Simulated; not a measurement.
## AlSiH₅SO₂: single-point calculation

The run: single-point calculation of AlSiH₅SO₂, SMILES [OH][Al]([SH])[O][SiH3]. Method and program: HF/3-21G, RHF.

The geometry comes from this level: PBE0-D4/def2-TZVP.

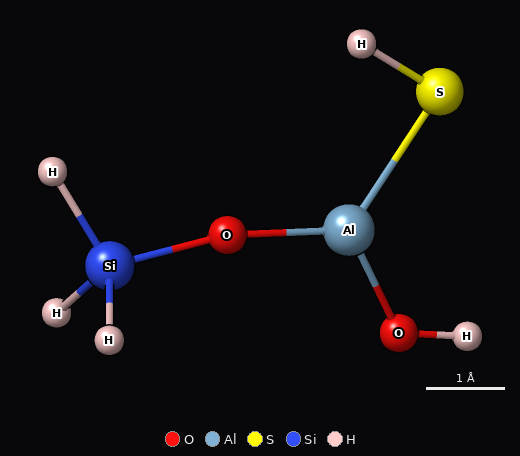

The structure (ball-and-stick view, seen at a tilt). Sticks mark near contacts.

**Input**
```yaml
crystal:
  periodic: [false, false, false]
  atoms:
    - symbol: O
      position_ang: [-1.746300, 0.961600, 1.542600]
    - symbol: Al
      position_ang: [-0.197000, 0.862300, 0.888700]
    - symbol: S
      position_ang: [1.391400, 2.184800, 1.558500]
    - symbol: O
      position_ang: [0.115600, -0.274800, -0.296000]
    - symbol: Si
      position_ang: [0.068100, -1.469200, -1.396800]
    - symbol: H
      position_ang: [-2.005600, 1.582100, 2.220800]
    - symbol: H
      position_ang: [2.280100, 1.629900, 0.716200]
    - symbol: H
      position_ang: [-0.668400, -1.019900, -2.607700]
    - symbol: H
      position_ang: [-0.608800, -2.668100, -0.835500]
    - symbol: H
      position_ang: [1.454000, -1.839800, -1.787800]
basis:
  gaussian:
    orbitals: 3-21G.json
magnetization:
  spin_polarized: false
  initial_magnetization: 0
hamiltonian:
  xc: hf
accuracy: high
output: {orbitals: {seedname: orbitals}}
```

Machine: 1 thread of Arm Neoverse V2, 24 GiB of memory available, shared host.

Launch command:
```bash
dft run run.yaml --threads 1 --pin off --max-ram 2610MiB --events-out events.jsonl --progress --plain --runs-dir runs
```

**Log**
```
Functional definition: HF
  name "HF"
  exchange = exact_x
  correlation = 0
1513 factors; integrals over basis functions are off by at most 5.3e-9 eV
mean field evaluation 1: about -29262.8265 eV, gradient 4.8e1 eV
mean field evaluation 2: about -29263.1339 eV, gradient 4.8e1 eV
mean field evaluation 4: about -29267.4205 eV, gradient 2.3e0 eV
mean field evaluation 8: about -29267.4712 eV, gradient 2.2e-1 eV
mean field evaluation 16: about -29267.4715 eV, gradient 1.2e-8 eV
mean field -29267.47151548 eV, -1075.5597399893 hartree, gradient 6.4e-8 eV, S^2 0.000000; 0 other end points of the search recorded, 0 dependent functions left out
reference -29267.47151548 eV, -1075.5597399893 hartree; 32, 32 occupied and 35, 35 virtual orbitals, 1513 factors
Total energy: -29267.47151548 eV, -1075.5597399893 hartree
```

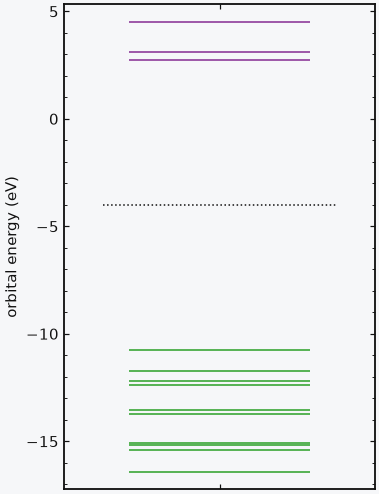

Orbital energies near the frontier; the dotted line parts filled from empty levels, and levels within 0.02 eV of each other stand side by side. Highest filled −10.74 eV, lowest empty 2.73 eV, 13.47 eV apart.

**Key numbers**

- outcome: converged
- total energy: −1075.559740 hartree
- basis functions: 67
- SCF solution under orbital rotations: stable
- HOMO: −10.74 eV
- LUMO: 2.73 eV
- wall time: 1.2 s
- peak memory: 0.17 GiB
